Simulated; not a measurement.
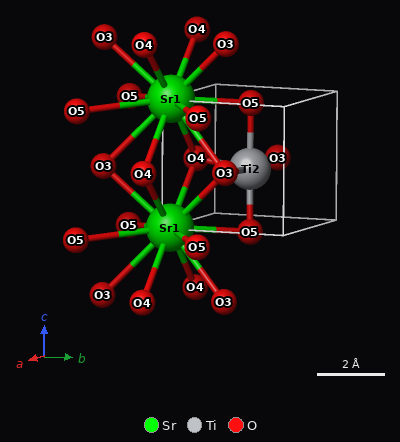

*The structure as given in the input (ball-and-stick view of the cell of the calculation, seen slightly off an axis; bonded neighbours outside the cell are drawn too; atoms are numbered from 1 in the order of the input).*

# SrTiO3: single-point calculation

SrTiO3 (P1, 5 atoms in the cell), computed with DFT, r2SCAN, plane waves, PAW, spin-polarised.

The structure is a deliberately distorted cell. Figures and captions count atoms from 1; the log counts them from 0 in places.

The program's output:
```
band count auto-derived: 26 (N_el = 40.0; filled up to band 20; 25 by the electrons, moments and atoms)
Engine: dft, x86_64-unknown-linux-gnu
Pseudopotentials: kind: paw
Pseudopotential: Sr, paw, valence charge 10, recommended cutoff 500 eV (meta_gga), Sr.paw
Pseudopotential: Ti, paw, valence charge 12, recommended cutoff 500 eV (meta_gga), Ti.paw
Pseudopotential: O, paw, valence charge 6, recommended cutoff 500 eV (meta_gga), O.paw
Functional definition: r2SCAN
  parameter k0 = 0.174
  parameter k1 = 0.065
  parameter a1 = 4.9479
  exchange = r2scan_x(k0 = k0, k1 = k1, a1 = a1)
  correlation = r2scan_c
Crystal: 5 atoms, lattice volume = 61.137 Å³
Basis set: ecut = 500 eV, 1547 PW (Γ), exchange–correlation on 120×120×120 points (64 copies of the dense FFT grid, shifted against one another)
Bands: 26, of which v1, the nominal top of the filled ones, is band 20 counted from 1 (19 counted from 0)
Symmetry: 1 space group operations
k-points: 63 of 125 (time reversal used)
Non-local potential: Sr, projectors of the file, l = 0: 3, l = 1: 2, l = 2: 2
Non-local potential: Ti, projectors of the file, l = 0: 3, l = 1: 2, l = 2: 3, l = 3: 1
Non-local potential: O, projectors of the file, l = 0: 2, l = 1: 2, l = 2: 1
PAW form: soft (Blöchl's): semilocal exchange-correlation on the pseudo side does not see the compensation charge
PAW frozen core: Sr, regenerated for the run's functional (the file was generated under x = pbe(κ = 0.804, μ = 0.2195149727645171), c = pbe(β = 0.06672455060314922))
PAW frozen core: Ti, regenerated for the run's functional (the file was generated under x = pbe(κ = 0.804, μ = 0.2195149727645171), c = pbe(β = 0.06672455060314922))
PAW frozen core: O, regenerated for the run's functional (the file was generated under x = pbe(κ = 0.804, μ = 0.2195149727645171), c = pbe(β = 0.06672455060314922))
PAW one-centre angular grid: Sr, 302 points (default); XC on 160 Gauss nodes
PAW one-centre angular grid: Ti, 590 points (default); XC on 160 Gauss nodes
PAW one-centre angular grid: O, 302 points (default); XC on 160 Gauss nodes
Initial density: superposition of atomic densities (chi_scale 0.1, normalization cell, long waves kept (reshape's long-wave potential 0.00 eV rms))
Initial wavefunctions: pseudopotential atomic-orbital guess
Functional: x = r2scan, c = r2scan; τ floored in thin density (d = 2e-4 eV/Å³)
SCF iter   1: F=—  HF=-7773.756634 eV  |F-HF|=—  |Δ(HF+E_count)|=         —  Δρ=2.77e-2 (↑2.77e-2 ↓2.77e-2)  dr2=1.72e0  dr2_τ=8.80e-2  dr2_m=0.00e0  M=0.000 μB ∫|m|=0.000 μB  β_m=0.30  ethr=3.10e-3  ⟨swp⟩=7.4  Hψ=8991  notcnv=0
preconditioner: auto → Resta (q_TF=auto, 2.542 Å⁻¹)  ε∞=4.3  [insulator: Δε(μ)=3.593 eV  Ē_g=14.266 eV  σ=0.025 eV  W_gap=1.00  n_scr=18 (ndim 8)  ℏωp=26.0 eV  f_vac=0.000  D(μ)=0.00/eV (n_scr^D=0)  ε∞_Penn≈4.3]
spin=Collinear: Resta preconditioning applied to the charge; magnetization (m = ρ↑ − ρ↓) channel mixes plain (no charge-response kernel on spin).
SCF iter   2: F=—  HF=-7773.984457 eV  |F-HF|=—  |Δ(HF+E_count)|=   2.28e-1  Δρ=2.01e-2 (↑2.01e-2 ↓2.01e-2)  dr2=8.64e-1  dr2_τ=9.34e-3  dr2_m=0.00e0  M=0.000 μB ∫|m|=0.000 μB  β_m=0.61  ethr=3.10e-3  ⟨swp⟩=2.0  Hψ=2403  notcnv=0  defer=117
SCF iter   3: F=—  HF=-7774.006550 eV  |F-HF|=—  |Δ(HF+E_count)|=   2.21e-2  Δρ=5.44e-3 (↑5.44e-3 ↓5.44e-3)  dr2=7.70e-2  dr2_τ=2.61e-3  dr2_m=0.00e0  M=0.000 μB ∫|m|=0.000 μB  β_m=0.61  ethr=2.16e-3  ⟨swp⟩=2.3  Hψ=3180  notcnv=0  defer=116
SCF iter   4: F=—  HF=-7774.003614 eV  |F-HF|=—  |Δ(HF+E_count)|=   2.94e-3  Δρ=2.24e-3 (↑2.24e-3 ↓2.24e-3)  dr2=9.04e-3  dr2_τ=2.56e-4  dr2_m=0.00e0  M=0.000 μB ∫|m|=0.000 μB  β_m=0.72  ethr=1.92e-4  ⟨swp⟩=2.8  Hψ=2813  notcnv=0  defer=114
SCF iter   5: F=—  HF=-7774.004250 eV  |F-HF|=—  |Δ(HF+E_count)|=   6.35e-4  Δρ=7.27e-4 (↑7.27e-4 ↓7.27e-4)  dr2=1.05e-3  dr2_τ=3.39e-5  dr2_m=0.00e0  M=0.000 μB ∫|m|=0.000 μB  β_m=0.74  ethr=2.26e-5  ⟨swp⟩=2.2  Hψ=2386  notcnv=0  defer=114
SCF iter   6: F=—  HF=-7774.004383 eV  |F-HF|=—  |Δ(HF+E_count)|=   1.34e-4  Δρ=2.38e-4 (↑2.38e-4 ↓2.38e-4)  dr2=1.23e-4  dr2_τ=2.48e-6  dr2_m=0.00e0  M=0.000 μB ∫|m|=0.000 μB  β_m=0.81  ethr=2.62e-6  ⟨swp⟩=2.2  Hψ=2234  notcnv=0  defer=114
SCF iter   7: F=—  HF=-7774.004395 eV  |F-HF|=—  |Δ(HF+E_count)|=   1.15e-5  Δρ=1.08e-4 (↑1.08e-4 ↓1.08e-4)  dr2=2.13e-5  dr2_τ=8.90e-7  dr2_m=0.00e0  M=0.000 μB ∫|m|=0.000 μB  β_m=0.73  ethr=3.07e-7  ⟨swp⟩=2.0  Hψ=2362  notcnv=0  defer=114
SCF iter   8: F=—  HF=-7774.004389 eV  |F-HF|=—  |Δ(HF+E_count)|=   5.88e-6  Δρ=1.94e-5 (↑1.94e-5 ↓1.94e-5)  dr2=8.38e-7  dr2_τ=2.47e-8  dr2_m=0.00e0  M=0.000 μB ∫|m|=0.000 μB  β_m=0.78  ethr=5.33e-8  ⟨swp⟩=2.0  Hψ=2463  notcnv=0  defer=114
SCF iter   9: F=-7774.004389 eV  HF=-7774.004389 eV  |F-HF|=7.78e-9  |Δ(HF+E_count)|=   7.07e-8  Δρ=5.50e-6 (↑5.50e-6 ↓5.50e-6)  dr2=5.37e-8  dr2_τ=1.46e-9  dr2_m=0.00e0  M=0.000 μB ∫|m|=0.000 μB  ethr=2.50e-10  ⟨swp⟩=10.8  Hψ=8679  notcnv=0
SCF 1 converged in 9 iterations: F = -7774.004389 eV  dr2 = 5.37e-8
  greatest PAW one-centre occupation: 1.001 electrons in one spin orbital (limit 2), on the Ti atom at site 1 (counted from 0), in its partial waves of l = 1
```

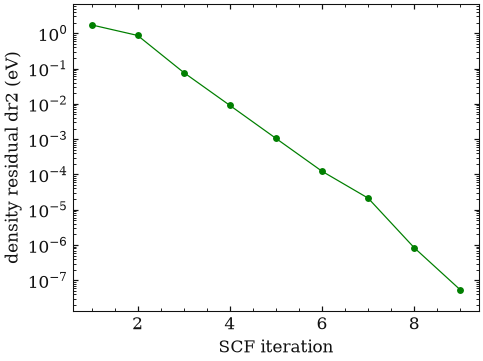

*Convergence of the self-consistent field: density residual dr2 against the SCF iteration.*

The residual falls at every step.

```
SCF converged after 9 iterations
Magnetization: 0.0000 μB (20.0000 up, 20.0000 down)
Absolute magnetization: 0.0000 μB (∫|ρ↑−ρ↓|)
Spin contamination: 0.0000 ħ² per cell (⟨S²⟩ above its minimum at these occupations)
Per-site moments (μB) at R_I (Å): [(0.0, 1.056565969868412), (0.0, 0.7196804096797613), (0.0, 0.7201781229382032), (0.0, 0.7196804096797613), (0.0, 0.7843094159896548)]
Free energy (F): -7774.004389 eV
Harris-Foulkes:  -7774.004389 eV  (|F-HF|=7.78e-9)
Internal energy: -7774.004389 eV  (E = F + TS)
E sigma→0 (E₀):  -7774.004389 eV
Fermi energy:    10.961392 eV
--- Per-component energies (eV) ---
  E_band       = -253.675226
  E_kinetic    = 1055.751512
  E_local      = -2503.253268  (includes V_loc(G=0)·N_el)
  E_nonlocal   = 346.037988
  E_hartree    = 886.660143
  E_xc         = -481.907628
  E_vxc        = -635.093239  (∫ρ·V_xc dr)
  E_paw        = -4250.776117  (= ΣΔE_a)
  E_vpaw       = -329.813064  (= ΣTr[D̂ρ^β])
  E_aug_tail   = 0.003238  (compensation charges beyond the density's cutoff)
  E_vtau       = 39.369527  (kinetic-family band-sum trace: ∫τ·v_τ [+ j·A + Jᵃ·Aᵃ] dr)
  E_ewald      = -2826.024941
  E_core_change = -0.495316  (= ΣΔE_core)
  E_smearing   = -0.000000  (= −TS)
  E_closure    = 0.000000  (closes the sum)
  Σ components = -7774.004389   (vs F -7774.004389, Δ=0.00e0)
--- Forces (eV/Å), atoms counted from 1 ---
  atom   1  Sr     0.63281374    -0.57389297    -1.08133315
  atom   2  Ti     0.97840001     1.92620971     1.03855724
  atom   3  O     -2.77739058     0.53509877    -0.54174053
  atom   4  O      0.60832591    -2.63906671    -0.86518791
  atom   5  O      0.55783737     0.75177438     1.44976139
  max |Σ_I F_I| component: 1.23e-4 eV/Å
--- Stress (GPa, compression-positive) ---
       10.158996      -1.300807       0.790617
       -1.300810       8.842313       2.102946
        0.790615       2.102944       1.884909
  P = ⅓ Tr σ = 6.9621 GPa (69.621 kbar)
--- Band table (eV; the first three rows and the last of 126) ---
  k-point 0 ↑: bands = ["-48.8407", "-24.6145", "-24.2429", "-24.2034", "-24.0150", "-9.0148", "-8.1783", "-8.0222", "-5.9603", "-5.9062", "-5.8063", "6.1699", "6.3220", "6.4591", "7.1099", "7.3222", "7.8187", "7.9137", "8.1518", "8.3902", "12.8186", "12.8661", "13.0501", "15.1618", "15.3843", "15.7140"]
  k-point 1 ↑: bands = ["-48.8399", "-24.6078", "-24.2440", "-24.2068", "-24.0460", "-9.0403", "-8.1264", "-7.9072", "-5.9581", "-5.8368", "-5.6346", "5.5518", "5.9898", "6.3089", "6.5893", "6.9589", "7.3580", "7.7511", "8.0739", "8.1964", "12.9919", "13.4500", "13.6005", "15.3428", "16.1399", "16.5216"]
  k-point 2 ↑: bands = ["-48.8394", "-24.6049", "-24.2446", "-24.2068", "-24.0659", "-9.0971", "-8.0913", "-7.7573", "-5.9739", "-5.7975", "-5.5391", "5.0207", "5.6784", "6.0471", "6.4891", "6.8196", "7.4512", "7.6709", "7.8437", "8.1986", "13.0393", "13.9006", "14.0218", "15.3087", "16.6216", "17.1106"]
  k-point 62 ↓: bands = ["-48.8372", "-24.5526", "-24.2994", "-24.2664", "-24.0870", "-8.0123", "-7.8728", "-7.7079", "-6.2313", "-6.1491", "-6.0028", "4.7920", "5.2210", "5.2739", "5.5136", "5.5529", "5.7334", "8.9776", "9.1667", "9.2787", "14.1908", "14.4213", "14.6273", "16.6715", "16.8198", "17.0741"]
```

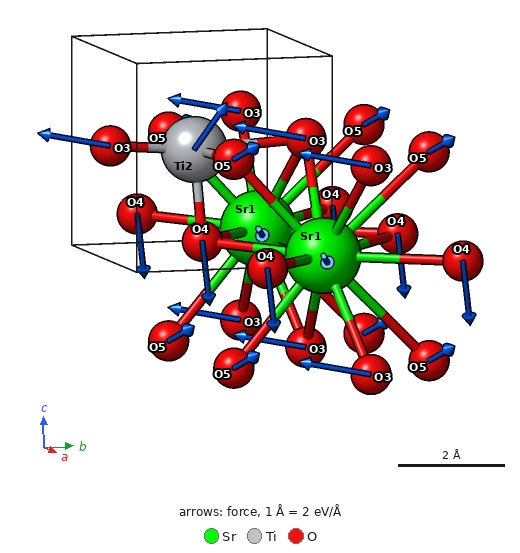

*Forces on the atoms as blue arrows (ball-and-stick view of the cell of the calculation, set on other vectors, seen slightly off an axis; bonded neighbours outside the cell are drawn too; atoms are numbered from 1 in the order of the input).*

The largest act on O3 (2.88 eV/Å); O4 (2.84 eV/Å); Ti2 (2.40 eV/Å); O5 (1.73 eV/Å), among others. The geometry is not a stationary point of this energy.

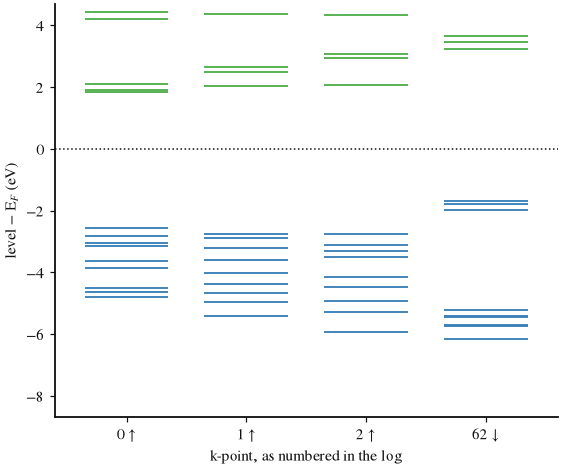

*Kohn–Sham levels near the Fermi level (dotted) at the few k-points that the log prints; levels within 0.02 eV of each other stand side by side.*

Among these points the highest filled and lowest empty levels are 3.54 eV apart; the gap on the full mesh, 3.36 eV, has an edge at a point that isn't printed.

The run was set up as follows.

Input file:
```yaml
crystal:
  lattice:
    - [3.920772, -0.020476, -0.037287]
    - [-0.020476, 3.988519, -0.002357]
    - [-0.037287, -0.002357, 3.909968]
  atoms:
    - { symbol: Sr, position: [0.952535, 0.046375, 0.003769] }
    - { symbol: Ti, position: [0.4842, 0.496726, 0.428759] }
    - { symbol: O, position: [0.043119, 0.534266, 0.464907] }
    - { symbol: O, position: [0.505423, 0.064046, 0.489022] }
    - { symbol: O, position: [0.514476, 0.5157, 0.944419] }
  symmetry: { detect: false }
kpoints:
  mp_grid: { grid: [5, 5, 5], shift: [0.5, 0.5, 0.5] }
magnetization:
  spin_polarized: true
scf:
  occupations: { method: fermi_dirac, width: 0.025 }
hamiltonian:
  pseudopotentials: { kind: paw }
  xc: r2scan
basis:
  ecutwfc: 500
output:
  forces: true
  stress: true
  eigenvalues: true
```

Run as:
```bash
dft run input.yaml --threads 1 --pin off --max-ram 2560MiB --backend cpu --events-out ev --progress --plain --runs-dir out
```

Results in brief:

| quantity | value |
| --- | --- |
| outcome | converged |
| space group (tolerance 0.01 Å) | P1 (1) |
| electrons treated | 40 |
| free energy | −7774.0044 eV |
| Fermi energy | 10.961 eV |
| gap on the k-point mesh | 3.36 eV |
| net moment of the cell | 0.00 μB |
| integrated absolute moment | 0.00 μB |
| pressure | 6.96 GPa |
| largest force (length of the vector) | 2.880 eV/Å |
| hardware | 1 thread of Intel Xeon Gold (Sapphire Rapids), 64 GiB of memory available, shared host |
| wall time | 12 s |
| peak memory | 0.56 GiB |

Remarks:

Settings chosen away from the usual ones: scf.occupations.width set to 0.025; crystal.symmetry set to {"detect": false}. The program warns: spin is on but no starting moments are given.
